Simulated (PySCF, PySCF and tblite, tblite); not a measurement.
# C₆H₉NO₂: a path driven as rotation about a bond, and NMR exchange, part 2 of 2

PySCF and tblite. Atoms count from 0. Earlier steps stand in the parts before.

## 8. Shieldings, saddle of leg 1: revPBE/pcSseg-1 in benzene

Job settings and geometry (Å):

```
{"job": {"kind": "nmr", "xc": "revPBE", "basis": "pcSseg-1", "solvent": "benzene", "pop": false}, "charge": 0, "multiplicity": 1}
C     -2.754968    -1.635606    -0.571251
C     -1.606907    -1.256465    -0.113955
C     -0.451454    -0.856668     0.319272
C      0.365304     0.221620    -0.362003
O      0.883534     1.166362     0.553831
C     -0.098941     2.008072     1.104636
C      1.545117    -0.491010    -1.052906
N      2.789861    -0.399548    -0.383329
O      1.399767    -1.098731    -2.071740
H     -3.677701    -1.187070    -0.239524
H     -2.836252    -2.428933    -1.296475
H      0.004878    -1.295490     1.196674
H     -0.247127     0.713831    -1.132207
H     -0.604946     2.585437     0.322029
H      0.420729     2.685455     1.779346
H     -0.848706     1.436016     1.661930
H      2.689155    -0.751625     0.565508
H      3.028657     0.584354    -0.279835
```

Output:

```text
coarse grid: 15336 points
cycle   1  E = -438.6826394332  dE =  1.242e+00  |g| = 1.072e+00  |ddm| = 4.016e+00
cycle   2  E = -437.7238891089  dE =  9.588e-01  |g| = 2.407e+00  |ddm| = 3.180e+00
cycle   3  E = -438.8626017513  dE = -1.139e+00  |g| = 4.544e-01  |ddm| = 2.528e+00
cycle   4  E = -438.9050461612  dE = -4.244e-02  |g| = 1.405e-01  |ddm| = 4.630e-01
cycle   5  E = -438.9076042458  dE = -2.558e-03  |g| = 7.572e-02  |ddm| = 1.730e-01
cycle   6  E = -438.9088045652  dE = -1.200e-03  |g| = 1.683e-02  |ddm| = 8.180e-02
cycle   7  E = -438.9088559970  dE = -5.143e-05  |g| = 7.795e-03  |ddm| = 1.868e-02
cycle   8  E = -438.9088695525  dE = -1.356e-05  |g| = 1.855e-03  |ddm| = 7.592e-03
cycle   9  E = -438.9088702328  dE = -6.803e-07  |g| = 7.091e-04  |ddm| = 2.073e-03
final grid: 149008 points
cycle  10  E = -438.9999113206  dE =  5.511e-06  |g| = 2.550e-02  |ddm| = 5.899e-02
cycle  11  E = -438.9993229787  dE =  5.883e-04  |g| = 6.143e-02  |ddm| = 6.377e-02
cycle  12  E = -439.0000202012  dE = -6.972e-04  |g| = 8.803e-03  |ddm| = 4.755e-02
cycle  13  E = -439.0000353965  dE = -1.520e-05  |g| = 1.481e-03  |ddm| = 6.691e-03
cycle  14  E = -439.0000358251  dE = -4.286e-07  |g| = 3.646e-04  |ddm| = 1.727e-03
cycle  15  E = -439.0000358495  dE = -2.437e-08  |g| = 1.691e-04  |ddm| = 4.363e-04
cycle  16  E = -439.0000358565  dE = -7.021e-09  |g| = 4.074e-05  |ddm| = 1.583e-04
cycle  17  E = -439.0000358569  dE = -3.623e-10  |g| = 1.314e-05  |ddm| = 4.749e-05
converged SCF energy = -439.0000358569

GIAO shielding tensors (ppm)
atom      isotropic    diamagn.    paramagn.     s11        s22        s33       span
  0 C      106.381     262.628    -156.246     22.658    130.715    165.771    143.114
  1 C      -32.986     262.659    -295.646    -58.652    -50.394     10.086     68.737
  2 C       91.056     260.514    -169.458     17.721    113.264    142.184    124.462
  3 C       90.895     250.392    -159.497     74.297     76.436    121.953     47.656
  4 O      276.004     398.471    -122.467    235.296    261.006    331.710     96.414
  5 C      124.186     245.487    -121.301     92.085    102.315    178.157     86.072
  6 C      -11.754     250.538    -262.293    -99.533     -5.857     70.126    169.659
  7 N      186.477     323.010    -136.533    130.114    206.213    223.103     92.989
  8 O     -251.406     400.389    -651.795   -671.125   -381.202    298.108    969.233
  9 H       26.676      30.601      -3.926     24.641     25.295     30.091      5.450
 10 H       26.643      29.738      -3.095     24.525     25.315     30.090      5.565
 11 H       26.773      32.901      -6.128     24.741     26.256     29.323      4.582
 12 H       27.485      34.624      -7.140     24.734     27.114     30.607      5.873
 13 H       28.346      30.335      -1.989     25.041     25.558     34.439      9.398
 14 H       27.849      29.118      -1.270     23.949     25.800     33.796      9.847
 15 H       27.869      31.187      -3.318     24.177     26.461     32.968      8.791
 16 H       29.357      33.619      -4.262     24.515     27.855     35.700     11.186
 17 H       28.724      32.559      -3.835     22.629     28.240     35.302     12.673
```

Run time: 66 s. Hardware: 1 thread of AMD EPYC, shared host; peak memory 0.91 GiB.

Key values: HOMO -5.77 eV, LUMO -1.83 eV; dipole 4.59 D.

The fields below are evaluated on a grid from the run's orbitals.

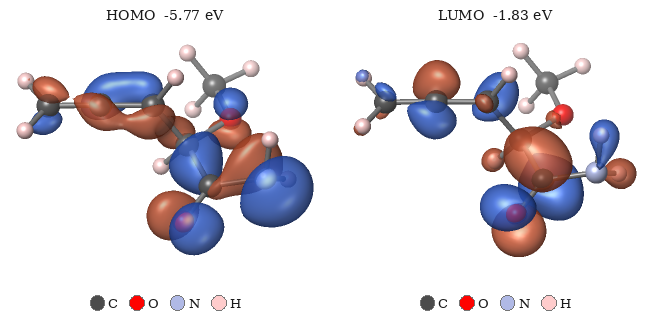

revPBE/pcSseg-1 orbitals near the gap, drawn at the value that encloses 70 % of each; the two colours are the two signs.

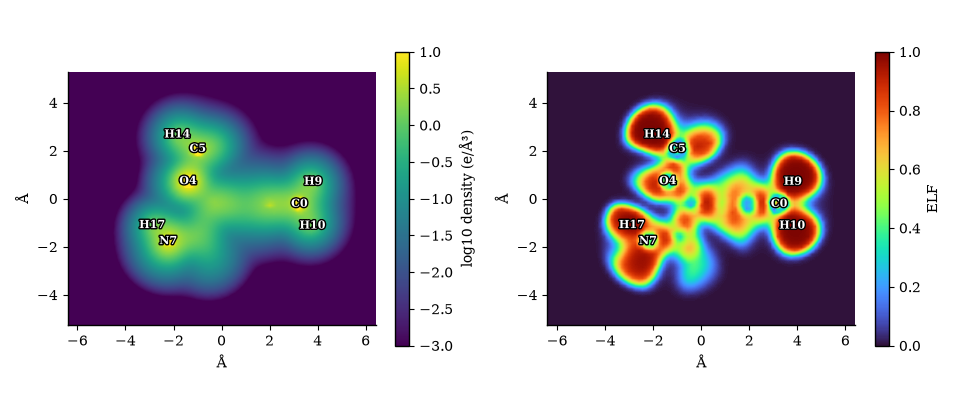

Density (left) and ELF (right) in a plane through or near 8 of the atoms.

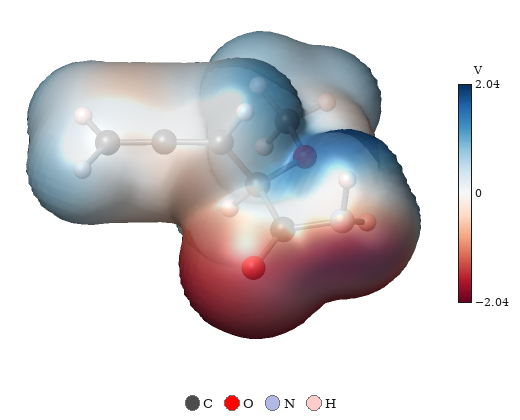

Electrostatic potential on the surface of density 0.002 e/bohr³; red is low, blue high. It runs from -2.04 V near N7 to 1.58 V near H16.

## 9. Single-point energy: revPBE/pcSseg-1 in benzene

Job settings and geometry (Å):

```
{"job": {"kind": "sp", "xc": "revPBE", "basis": "pcSseg-1", "solvent": "benzene", "pop": false}, "charge": 0, "multiplicity": 1}
C     -2.632560    -1.712018    -0.478632
C     -1.483176    -1.262934    -0.090496
C     -0.332722    -0.790620     0.274936
C      0.375430     0.343693    -0.443659
O      0.868775     1.321689     0.439637
C     -0.147474     2.056522     1.074874
C      1.545418    -0.322604    -1.156451
N      2.568328    -0.737638    -0.259303
O      1.562082    -0.515959    -2.341549
H     -3.558100    -1.314742    -0.093841
H     -2.713549    -2.514243    -1.194283
H      0.211976    -1.185788     1.120498
H     -0.295217     0.790356    -1.195063
H     -0.775051     2.579480     0.342059
H      0.354614     2.784238     1.708839
H     -0.787657     1.413389     1.689491
H      3.458354    -0.361473    -0.577079
H      2.663774    -1.749804    -0.300959
```

Output:

```text
coarse grid: 15336 points
cycle   1  E = -438.6862174957  dE =  1.240e+00  |g| = 1.064e+00  |ddm| = 4.024e+00
cycle   2  E = -437.7950357636  dE =  8.912e-01  |g| = 2.342e+00  |ddm| = 3.139e+00
cycle   3  E = -438.8604198147  dE = -1.065e+00  |g| = 4.609e-01  |ddm| = 2.445e+00
cycle   4  E = -438.9044509600  dE = -4.403e-02  |g| = 1.388e-01  |ddm| = 4.810e-01
cycle   5  E = -438.9069567117  dE = -2.506e-03  |g| = 7.575e-02  |ddm| = 1.686e-01
cycle   6  E = -438.9081682798  dE = -1.212e-03  |g| = 1.769e-02  |ddm| = 7.931e-02
cycle   7  E = -438.9082282882  dE = -6.001e-05  |g| = 7.526e-03  |ddm| = 1.930e-02
cycle   8  E = -438.9082410789  dE = -1.279e-05  |g| = 1.969e-03  |ddm| = 7.439e-03
cycle   9  E = -438.9082418567  dE = -7.779e-07  |g| = 6.835e-04  |ddm| = 2.114e-03
final grid: 149008 points
cycle  10  E = -438.9987986043  dE =  1.381e-05  |g| = 2.643e-02  |ddm| = 6.457e-02
cycle  11  E = -438.9981449000  dE =  6.537e-04  |g| = 6.438e-02  |ddm| = 6.649e-02
cycle  12  E = -438.9989156864  dE = -7.708e-04  |g| = 9.187e-03  |ddm| = 4.986e-02
cycle  13  E = -438.9989321107  dE = -1.642e-05  |g| = 1.508e-03  |ddm| = 6.870e-03
cycle  14  E = -438.9989325631  dE = -4.524e-07  |g| = 3.920e-04  |ddm| = 1.792e-03
cycle  15  E = -438.9989325915  dE = -2.831e-08  |g| = 1.817e-04  |ddm| = 4.796e-04
cycle  16  E = -438.9989325996  dE = -8.134e-09  |g| = 4.206e-05  |ddm| = 1.697e-04
cycle  17  E = -438.9989326000  dE = -3.807e-10  |g| = 1.423e-05  |ddm| = 4.667e-05
converged SCF energy = -438.9989326000
```

Run time: 28 s. Hardware: 1 thread of AMD EPYC, shared host; peak memory 0.69 GiB.

In short: HOMO -5.69 eV, LUMO -2.02 eV; dipole 1.87 D.

## 10. Kinetics and line shapes

Job settings and geometry (Å):

```
{"job": {"smiles": "C=C=CC(OC)C(N)=O", "charge": 0, "mult": 1, "motion": "rotation", "what": "amide", "atoms": [6, 7], "drives": [{"terms": [["t", [3, 6, 7, 16], 0.25], ["t", [3, 6, 7, 17], 0.25], ["t", [8, 6, 7, 16], 0.25], ["t", [8, 6, 7, 17], 0.25]], "by": 180, "n": 12}], "flip": [6, 7], "study": "path", "level": {"kind": "nmr", "xc": "revPBE", "basis": "pcSseg-1", "solvent": "benzene"}, "fields": [80, 90, 900], "first": 2, "seed": 885, "kind": "path"}, "charge": 0, "multiplicity": 1}
C     -2.754391    -1.606358    -0.549167
C     -1.589695    -1.250108    -0.114735
C     -0.418495    -0.871756     0.293390
C      0.361090     0.259094    -0.343682
O      0.805333     1.205269     0.612651
C     -0.236533     1.978913     1.154883
C      1.579068    -0.373162    -1.032133
N      2.686599    -0.361266    -0.266956
O      1.511329    -0.883210    -2.125737
H     -3.664666    -1.186715    -0.151559
H     -2.862673    -2.350418    -1.321511
H      0.078664    -1.361804     1.119558
H     -0.256923     0.743818    -1.113195
H     -0.750462     2.549668     0.372567
H      0.225718     2.664963     1.862199
H     -0.970422     1.353017     1.674538
H      2.695542     0.197051     0.569674
H      3.552158    -0.700678    -0.652442
```

Output:

```text
stationary points (kcal/mol above the start)
  n  kind          group   xTB      DFT    lowest mode
  0  minimum      C1       0.00     0.00      32.1
  1  saddle       C1      18.11    20.11    -435.3
  2  saddle       C1      19.02    21.06    -491.0
  3  minimum      C1       0.00     0.00      32.2

GFN2-xTB energies: T/K, barrier G, reaction G (kcal/mol), k forward, k back (1/s)
 150.00    17.37     0.00   3.23e-13   3.23e-13
 200.00    17.38     0.00   9.45e-07   9.46e-07
 250.00    17.41     0.00    0.00747    0.00748
 298.15    17.45     0.00       2.51       2.51
 350.00    17.51     0.00        222        222
 400.00    17.58     0.00    5.6e+03   5.61e+03
 500.00    17.75     0.00   5.18e+05   5.18e+05

revPBE/pcSseg-1 + D3(BJ), IEF-PCM benzene energies: T/K, barrier G, reaction G (kcal/mol), k forward, k back (1/s)
 150.00    19.38    -0.00   3.85e-16   3.83e-16
 200.00    19.39    -0.00   6.04e-09   6.02e-09
 250.00    19.41    -0.00   0.000131    0.00013
 298.15    19.45    -0.00     0.0841     0.0839
 350.00    19.51    -0.00       12.3       12.3
 400.00    19.58    -0.00        445        444
 500.00    19.76    -0.00   6.82e+04   6.81e+04
```

Barriers by level (kcal/mol; entropies in cal/(mol K)). Zero-point and thermal terms come from xTB in every row. ΔG‡ leaves symmetry out; the rate counts equivalent paths (a factor of 2) and all 2 saddles; effective ΔG‡, where given, is the barrier that would give that rate by Eyring's equation alone:

```csv
level,ΔE‡,with zero-point,ΔH‡,ΔS‡,ΔG‡ (298 K),ΔE of reaction,k at 298 K (1/s),effective ΔG‡
GFN2-xTB,18.11,17.38,17.15,-1.0,17.45,0.00,2.5,16.91
"revPBE/pcSseg-1 + D3(BJ), IEF-PCM benzene",20.11,19.39,19.15,-1.0,19.45,0.00,0.084,18.92
```

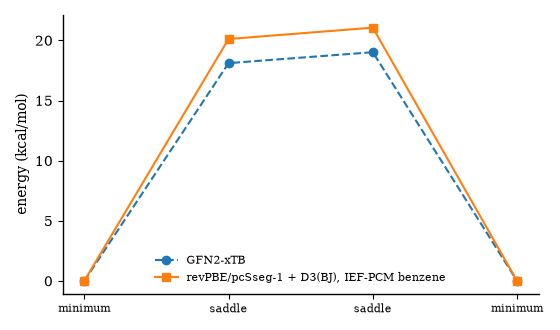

The xTB stationary points, at both levels.

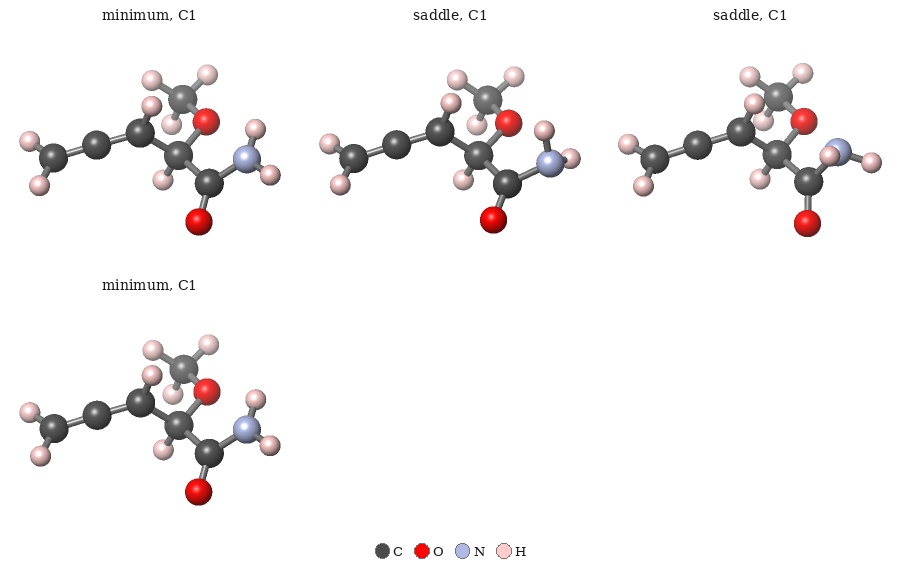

The stationary points in order.

Sites that the driver pairs across this motion, and where their lines would merge (no couplings; faster rotations or exchange between molecules can average them sooner):

```csv
nucleus,sites: shielding (ppm),proton frequency (MHz),spread (Hz),coalescence (K),lines at 298 K
$^{1}$H,H16: 25.62; H17: 27.23,80,128,393,2
$^{1}$H,H16: 25.62; H17: 27.23,90,144,395,2
$^{1}$H,H16: 25.62; H17: 27.23,900,1442,434,2
```

## 11. Results

What follows sums up all 2 parts.

| quantity | value |
| --- | --- |
| barrier (revPBE/pcSseg-1 + D3(BJ), IEF-PCM benzene) | ΔE‡ 20.1, ΔG‡(298 K) 19.4 kcal/mol |
| barrier (GFN2-xTB) | ΔE‡ 18.1 kcal/mol |
| rate at 298 K | 0.084 s⁻¹ |
| end of the path | the start, renumbered or mirrored |
| coalescence of $^{1}$H H16 | 434 K at 900 MHz |

In words: DFT puts the top 20.1 kcal/mol above the start (xTB: 18.1); the rate from the DFT barrier is 0.084 s⁻¹ at 298 K. An error of 1.4 kcal/mol changes that rate tenfold. The $^{1}$H lines of H16 and its partners, 1442 Hz apart at 900 MHz, merge at 434 K, so by this path alone the exchange at 298 K is slow for them; other paths were not followed.
